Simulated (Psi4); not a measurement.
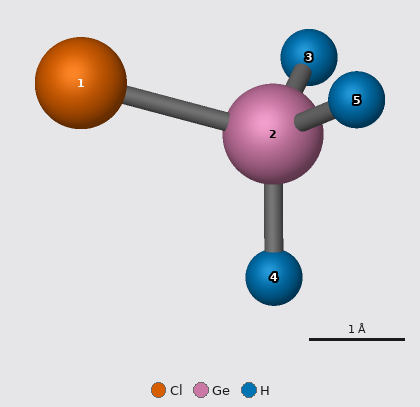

Fig. 1: The structure (ball-and-stick view, seen at a tilt; atoms are numbered from 1 in the order of the input). Sticks mark near contacts. Bond lengths as drawn: Cl–Ge 2.16 Å and Ge–H 1.53 Å.

**Run report: GeH₃Cl (charge +1), energy and gradient calculation**

The run: energy and gradient calculation of GeH₃Cl, charge +1, multiplicity 2. Method and program: HF/def2-TZVP, UHF (Psi4 1.11).

The geometry is that of the parent species in another charge or spin state. The geometry comes from this level: PBE0-D4/def2-TZVP.

**Input (job.py)**
```python
import psi4

psi4.set_memory('1600 MB')
psi4.set_num_threads(1)
psi4.core.set_output_file('output.dat', False)

mol = psi4.geometry("""
1 2
Cl    -3.54474826    -0.04743213     1.21188136
Ge     0.30575769    -0.02626719    -0.11451740
H      0.30311207     1.24003828    -2.71761514
H      1.16974047    -2.78488939    -0.26569549
H      1.86043537     1.47946658     1.80790098
units au
symmetry c1
""")

options = {'basis': 'def2-TZVP', 'reference': 'uhf', 'puream': True, 'e_convergence': 1e-09, 'd_convergence': 1e-08, 'scf_type': 'pk', 'maxiter': 100}
psi4.set_options(options)

energy_value, wavefunction = psi4.gradient("scf", molecule=mol, return_wfn=True)
psi4.oeprop(wavefunction, "LOWDIN_CHARGES", "MULLIKEN_CHARGES", "WIBERG_LOWDIN_INDICES")
print('gradient / Eh bohr^-1')
print(energy_value.np.round(6))
print(f'energy = {wavefunction.energy():.10f} Eh')
for k, v in sorted(psi4.core.scalar_variables().items()):
    print(f'{k:45s} {v:18.10f}')
```

Machine: 1 thread of AMD EPYC (Zen 3), 189 GiB of memory available, shared host.

Command:
```bash
python job.py
```

**Output**
```
gradient() will perform analytic gradient computation.

   => Loading Basis Set <=

    Name: DEF2-TZVP
    Role: ORBITAL
    Keyword: BASIS

         ---------------------------------------------------------
                                   SCF
                              UHF Reference
                        1 Threads,   1525 MiB Core
         ---------------------------------------------------------

  ==> Geometry <==

    Molecular point group: c1
    Full point group: C1

    Geometry (in Bohr), charge = 1, multiplicity = 2:

       Center              X                  Y                   Z               Mass
    ------------   -----------------  -----------------  -----------------  -----------------
         CL          -2.669121679664    -0.014672500713     0.919439154410    34.968852682000
         GE           1.181384270336     0.006492439287    -0.406959605590    73.921177761000
         H            1.178738650336     1.272797909287    -3.010057345590     1.007825032230
         H            2.045367050336    -2.752129760713    -0.558137695590     1.007825032230
         H            2.736061950336     1.512226209287     1.515458774410     1.007825032230

  Running in c1 symmetry.

  Rotational constants: A =      2.60130  B =      0.14366  C =      0.14366 [cm^-1]
  Rotational constants: A =  77984.95364  B =   4306.94869  C =   4306.93939 [MHz]
  Nuclear repulsion =  176.393822154375727

  Charge       = 1
  Multiplicity = 2
  Electrons    = 51
  Nalpha       = 26
  Nbeta        = 25

  ==> Algorithm <==

  SCF Algorithm Type is PK.
  DIIS enabled.
  MOM disabled.
  Fractional occupation disabled.
  Guess Type is SAD.
  Energy threshold   = 1.00e-09
  Density threshold  = 1.00e-08
  Integral threshold = 1.00e-12

  ==> Primary Basis <==

  Basis Set: DEF2-TZVP
    Blend: DEF2-TZVP
    Number of shells: 41
    Number of basis functions: 103
    Number of Cartesian functions: 115
    Spherical Harmonics?: true
    Max angular momentum: 3

  ==> Integral Setup <==

  Using in-core PK algorithm.
   Calculation information:
      Number of atoms:                   5
      Number of AO shells:              41
      Number of primitives:             83
      Number of atomic orbitals:       115
      Number of basis functions:       103

      Integral cutoff                 1.00e-12
      Number of threads:                 1

  Performing in-core PK
  Using 28692092 doubles for integral storage.
  We computed 336742 shell quartets total.
  Whereas there are 371091 unique shell quartets.

  ==> DiskJK: Disk-Based J/K Matrices <==

    J tasked:                  Yes
    K tasked:                  Yes
    wK tasked:                  No
    Memory [MiB]:             1144
    Schwarz Cutoff:          1E-12

  Minimum eigenvalue in the overlap matrix is 8.8276787642E-03.
  Reciprocal condition number of the overlap matrix is 1.8845370645E-03.
    Using symmetric orthogonalization.

  ==> Pre-Iterations <==

  SCF Guess: Superposition of Atomic Densities via on-the-fly atomic UHF (no occupation information).

   -------------------------
    Irrep   Nso     Nmo
   -------------------------
     A        103     103
   -------------------------
    Total     103     103
   -------------------------

  ==> Iterations <==

                        Total Energy        Delta E     RMS |[F,P]|

   @UHF iter SAD: -2532.63337642435545   -2.53263e+03   0.00000e+00
   @UHF iter   1: -2534.99963101456660   -2.36625e+00   2.64996e-02 ADIIS/DIIS
   @UHF iter   2: -2535.42567367697984   -4.26043e-01   2.44917e-02 ADIIS/DIIS
   @UHF iter   3: -2536.26148291446088   -8.35809e-01   1.42522e-03 ADIIS/DIIS
   @UHF iter   4: -2536.27135685887242   -9.87394e-03   3.94204e-04 ADIIS/DIIS
   @UHF iter   5: -2536.27410611901405   -2.74926e-03   1.76633e-04 ADIIS/DIIS
   @UHF iter   6: -2536.27536579154821   -1.25967e-03   1.02622e-04 ADIIS/DIIS
   @UHF iter   7: -2536.27585792295349   -4.92131e-04   5.06060e-05 DIIS
   @UHF iter   8: -2536.27597412016485   -1.16197e-04   2.70809e-05 DIIS
   @UHF iter   9: -2536.27600524345871   -3.11233e-05   8.88811e-06 DIIS
   @UHF iter  10: -2536.27600734164253   -2.09818e-06   3.57775e-06 DIIS
   @UHF iter  11: -2536.27600773632548   -3.94683e-07   1.42998e-06 DIIS
   @UHF iter  12: -2536.27600781293768   -7.66122e-08   1.01594e-06 DIIS
   @UHF iter  13: -2536.27600787934989   -6.64122e-08   7.64025e-07 DIIS
   @UHF iter  14: -2536.27600793072588   -5.13760e-08   4.00262e-07 DIIS
   @UHF iter  15: -2536.27600794747286   -1.67470e-08   1.03105e-07 DIIS
   @UHF iter  16: -2536.27600794783984   -3.66981e-10   4.16697e-08 DIIS
   @UHF iter  17: -2536.27600794789032   -5.04770e-11   1.54797e-08 DIIS
   @UHF iter  18: -2536.27600794788987    4.54747e-13   7.18450e-09 DIIS
  Energy and wave function converged.

  ==> Post-Iterations <==

   @Spin Contamination Metric:   1.289999338E-02
   @S^2 Expected:                7.500000000E-01
   @S^2 Observed:                7.628999934E-01
   @S   Expected:                5.000000000E-01
   @S   Observed:                5.000000000E-01

    Orbital Energies [Eh]
    ---------------------

    Alpha Occupied:

       1A   -405.489419     2A   -105.206750     3A    -52.397826
       4A    -46.486531     5A    -46.484594     6A    -46.484406
       7A    -10.931905     8A     -8.417307     9A     -8.393845
      10A     -8.392666    11A     -7.442291    12A     -5.421535
      13A     -5.415631    14A     -5.415071    15A     -1.898879
      16A     -1.892930    17A     -1.892226    18A     -1.885230
      19A     -1.885211    20A     -1.466234    21A     -0.982034
      22A     -0.888704    23A     -0.815979    24A     -0.811175
      25A     -0.703850    26A     -0.689680

    Alpha Virtual:

      27A     -0.111356    28A     -0.045992    29A     -0.037273
      30A     -0.030762    31A      0.078443    32A      0.088011
      33A      0.107858    34A      0.117771    35A      0.124119
      36A      0.130246    37A      0.203970    38A      0.212534
      39A      0.224425    40A      0.255646    41A      0.261631
      42A      0.370695    43A      0.375460    44A      0.378694
      45A      0.414544    46A      0.421808    47A      0.437738
      48A      0.522031    49A      0.535909    50A      0.543090
      51A      0.845078    52A      0.849776    53A      0.892600
      54A      0.909049    55A      0.963002    56A      0.966707
      57A      1.012903    58A      1.017896    59A      1.057030
      60A      1.161129    61A      1.219167    62A      1.228619
      63A      1.263879    64A      1.732993    65A      1.734913
      66A      1.772069    67A      1.808431    68A      1.830761
      69A      1.847003    70A      1.848154    71A      1.936036
      72A      1.950491    73A      1.980629    74A      2.015123
      75A      2.038726    76A      2.083787    77A      2.125656
      78A      2.133355    79A      2.189151    80A      2.226777
      81A      2.239866    82A      2.278008    83A      2.303672
      84A      2.366493    85A      2.456424    86A      2.467148
      87A      2.563618    88A      2.717560    89A      2.720219
      90A      2.738445    91A      2.867943    92A      2.880196
      93A      2.954587    94A      3.038030    95A      3.044343
      96A      4.585446    97A      4.587745    98A      4.902904
      99A      5.896714   100A     11.100341   101A     11.139094
     102A     11.408314   103A     25.295440

    Beta Occupied:

       1A   -405.489619     2A   -105.193913     3A    -52.397788
       4A    -46.486526     5A    -46.484524     6A    -46.484410
       7A    -10.920038     8A     -8.386911     9A     -8.386083
      10A     -8.365764    11A     -7.442529    12A     -5.421773
      13A     -5.415642    14A     -5.415136    15A     -1.898945
      16A     -1.892285    17A     -1.891412    18A     -1.885205
      19A     -1.885023    20A     -1.352674    21A     -0.971134
      22A     -0.795554    23A     -0.792959    24A     -0.699768
      25A     -0.683432

    Beta Virtual:

      26A     -0.329508    27A     -0.104095    28A     -0.042826
      29A     -0.030710    30A     -0.023842    31A      0.089400
      32A      0.096073    33A      0.114324    34A      0.124747
      35A      0.125253    36A      0.141741    37A      0.219829
      38A      0.236110    39A      0.253104    40A      0.301999
      41A      0.310972    42A      0.379211    43A      0.390980
      44A      0.392890    45A      0.425473    46A      0.445858
      47A      0.461053    48A      0.549739    49A      0.551200
      50A      0.558831    51A      0.848211    52A      0.849222
      53A      0.894310    54A      0.929763    55A      0.965934
      56A      0.966992    57A      1.019314    58A      1.019381
      59A      1.064599    60A      1.163123    61A      1.229180
      62A      1.229638    63A      1.265669    64A      1.760590
      65A      1.760629    66A      1.781114    67A      1.836601
      68A      1.841262    69A      1.853489    70A      1.855346
      71A      1.956157    72A      1.960954    73A      1.987126
      74A      2.039828    75A      2.089596    76A      2.112528
      77A      2.155821    78A      2.157122    79A      2.237044
      80A      2.246958    81A      2.253748    82A      2.308824
      83A      2.308869    84A      2.370783    85A      2.465121
      86A      2.469397    87A      2.567283    88A      2.719915
      89A      2.720426    90A      2.745090    91A      2.875913
      92A      2.881209    93A      2.956685    94A      3.041406
      95A      3.044744    96A      4.585172    97A      4.587416
      98A      4.903560    99A      5.896487   100A     11.144988
     101A     11.147212   102A     11.414922   103A     25.312106

    Final Occupation by Irrep:
              A
    DOCC [    25 ]
    SOCC [     1 ]
    NA   [    26 ]
    NB   [    25 ]

  @UHF Final Energy: -2536.27600794788987

   => Energetics <=

    Nuclear Repulsion Energy =            176.3938221543757265
    One-Electron Energy =               -3870.1087029683767469
    Two-Electron Energy =                1157.4388728661112964
    Total Energy =                      -2536.2760079478894113

  UHF NO Occupations:
  HONO-2 :   24  A 1.9987174
  HONO-1 :   25  A 1.9955195
  HONO-0 :   26  A 1.0000000
  LUNO+0 :   27  A 0.0044805
  LUNO+1 :   28  A 0.0012826
  LUNO+2 :   29  A 0.0003657
  LUNO+3 :   30  A 0.0002420

Computation Completed

Properties will be evaluated at   0.000000,   0.000000,   0.000000 [a0]

Properties computed using the SCF density matrix

 Multipole Moments:

 ------------------------------------------------------------------------------------
     Multipole            Electronic (a.u.)      Nuclear  (a.u.)        Total (a.u.)
 ------------------------------------------------------------------------------------

 L = 1.  Multiply by 2.5417464519 to convert [e a0] to [Debye]
 Dipole X            :          1.0465148           -1.6106043           -0.5640894
 Dipole Y            :          0.0239931           -0.0087801            0.0152130
 Dipole Z            :         -0.3202519            0.5550220            0.2347701
 Magnitude           :                                                    0.6111836

 ------------------------------------------------------------------------------------

	total time  =         10 seconds =       0.17 minutes

         ------------------------------------------------------------
                                   SCF GRAD
         ------------------------------------------------------------

  ==> Geometry <==

    Molecular point group: c1
    Full point group: C1

    Geometry (in Bohr), charge = 1, multiplicity = 2:

       Center              X                  Y                   Z               Mass
    ------------   -----------------  -----------------  -----------------  -----------------
         CL          -2.669121679664    -0.014672500713     0.919439154410    34.968852682000
         GE           1.181384270336     0.006492439287    -0.406959605590    73.921177761000
         H            1.178738650336     1.272797909287    -3.010057345590     1.007825032230
         H            2.045367050336    -2.752129760713    -0.558137695590     1.007825032230
         H            2.736061950336     1.512226209287     1.515458774410     1.007825032230

  Nuclear repulsion =  176.393822154375727

  ==> Basis Set <==

  Basis Set: DEF2-TZVP
    Blend: DEF2-TZVP
    Number of shells: 41
    Number of basis functions: 103
    Number of Cartesian functions: 115
    Spherical Harmonics?: true
    Max angular momentum: 3

  ==> DirectJKGrad: Integral-Direct SCF Gradients <==

    Gradient:                    1
    J tasked:                  Yes
    K tasked:                  Yes
    wK tasked:                  No
    Integrals threads:           1
    Schwarz Cutoff:          1E-12

  -Total Gradient:
     Atom            X                  Y                   Z
    ------   -----------------  -----------------  -----------------
       1        0.043994534762    -0.000804391338    -0.017418682809
       2       -0.074815432333     0.002485341898     0.032019831088
       3        0.009082540936     0.000386139197    -0.005594653598
       4        0.009882289749    -0.001849978917    -0.004237046063
       5        0.011856066902    -0.000217110842    -0.004769448589

	total time  =         23 seconds =       0.38 minutes

Properties will be evaluated at   0.000000,   0.000000,   0.000000 [a0]
OEProp: No title given, name of density matrix used for the following properties is 'SCF alpha density'
  Mulliken Charges: (a.u.)
   Center  Symbol    Alpha    Beta     Spin     Total
       1    CL     8.82663  7.83970  0.98693  0.33367
       2    GE    15.83628 15.91848 -0.08220  0.24524
       3     H     0.43824  0.42882  0.00943  0.13294
       4     H     0.44091  0.42357  0.01734  0.13552
       5     H     0.45793  0.38943  0.06850  0.15264

   Total alpha = 26.00000, Total beta = 25.00000, Total charge =  1.00000

  Lowdin Charges: (a.u.)
   Center  Symbol    Alpha    Beta     Spin     Total
       1    CL     8.60140  7.66629  0.93511  0.73231
       2    GE    15.83338 15.82373  0.00966  0.34289
       3     H     0.51803  0.51251  0.00551 -0.03054
       4     H     0.51936  0.50931  0.01005 -0.02867
       5     H     0.52783  0.48816  0.03967 -0.01599

  Total alpha = 26.00000, Total beta = 25.00000, Total charge =  1.00000

  Wiberg Bond Indices using Orthogonal Lowdin Orbitals:

  Total Bond Index:
  Irrep: 1 Size: 5 x 5

                 1                   2                   3                   4                   5

    1     0.00000000000000     1.37490456915513     0.03414296472557     0.03646831002566     0.05201848148647
    2     1.37490456915513     0.00000000000000     0.97951833254279     0.97714944484072     0.96071805052058
    3     0.03414296472557     0.97951833254279     0.00000000000000     0.01502005414776     0.01376165335631
    4     0.03646831002566     0.97714944484072     0.01502005414776     0.00000000000000     0.01364972615703
    5     0.05201848148647     0.96071805052058     0.01376165335631     0.01364972615703     0.00000000000000

  Alpha Contribution:
  Irrep: 1 Size: 5 x 5

                 1                   2                   3                   4                   5

    1     0.00000000000000     0.70575713375648     0.01495521529362     0.01492288427378     0.01469811028216
    2     0.70575713375648     0.00000000000000     0.49147031684893     0.49156245197962     0.49199506434000
    3     0.01495521529362     0.49147031684893     0.00000000000000     0.00734176079137     0.00723582919614
    4     0.01492288427378     0.49156245197962     0.00734176079137     0.00000000000000     0.00721823862035
    5     0.01469811028216     0.49199506434000     0.00723582919614     0.00721823862035     0.00000000000000

  Beta Contribution:
  Irrep: 1 Size: 5 x 5

                 1                   2                   3                   4                   5

    1     0.00000000000000     0.66914743539865     0.01918774943195     0.02154542575188     0.03732037120431
    2     0.66914743539865     0.00000000000000     0.48804801569387     0.48558699286110     0.46872298618058
    3     0.01918774943195     0.48804801569387     0.00000000000000     0.00767829335638     0.00652582416017
    4     0.02154542575188     0.48558699286110     0.00767829335638     0.00000000000000     0.00643148753668
    5     0.03732037120431     0.46872298618058     0.00652582416017     0.00643148753668     0.00000000000000

  Atomic Valences:

 #  #
 Irrep: 1
      1:    1.497534325392832
      2:    4.292290397059220
      3:    1.042443004772428
      4:    1.042287535171170
      5:    1.040147911520393
```

**Standard output**
```
gradient / Eh bohr^-1
[[ 0.043995 -0.000804 -0.017419]
 [-0.074815  0.002485  0.03202 ]
 [ 0.009083  0.000386 -0.005595]
 [ 0.009882 -0.00185  -0.004237]
 [ 0.011856 -0.000217 -0.004769]]
energy = -2536.2760079479 Eh
CURRENT ENERGY                                  -2536.2760079479
CURRENT REFERENCE ENERGY                        -2536.2760079479
DD SOLVATION ENERGY                                 0.0000000000
HF KINETIC ENERGY                                2536.3898187482
HF POTENTIAL ENERGY                             -5072.6658266961
HF TOTAL ENERGY                                 -2536.2760079479
HF VIRIAL RATIO                                     1.9999551288
NUCLEAR REPULSION ENERGY                          176.3938221544
ONE-ELECTRON ENERGY                             -3870.1087029684
PCM POLARIZATION ENERGY                             0.0000000000
PE ENERGY                                           0.0000000000
SCF ITERATION ENERGY                            -2536.2760079479
SCF ITERATIONS                                     18.0000000000
SCF TOTAL ENERGY                                -2536.2760079479
TWO-ELECTRON ENERGY                              1157.4388728661
```

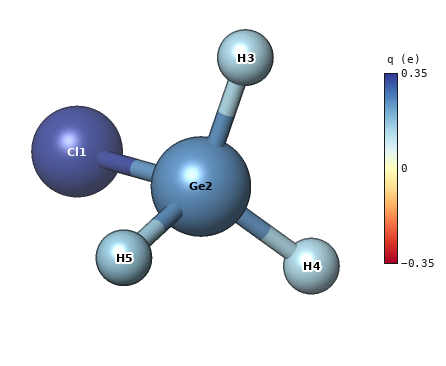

Fig. 2: Mulliken charges, as the colour of each atom (ball-and-stick view, seen at a tilt; atoms are numbered from 1 in the order of the input). By element: Cl +0.33, Ge +0.25 and H +0.13 to +0.15 e.

**Summary**

```json
{"quantity": "outcome", "value": "converged"}
{"quantity": "total energy", "value": "−2536.276008 hartree"}
{"quantity": "basis functions", "value": "103"}
{"quantity": "largest force", "value": "4.187 eV/Å"}
{"quantity": "⟨S²⟩", "value": "0.763"}
{"quantity": "wall time", "value": "38 s"}
{"quantity": "peak memory", "value": "0.45 GiB"}
```
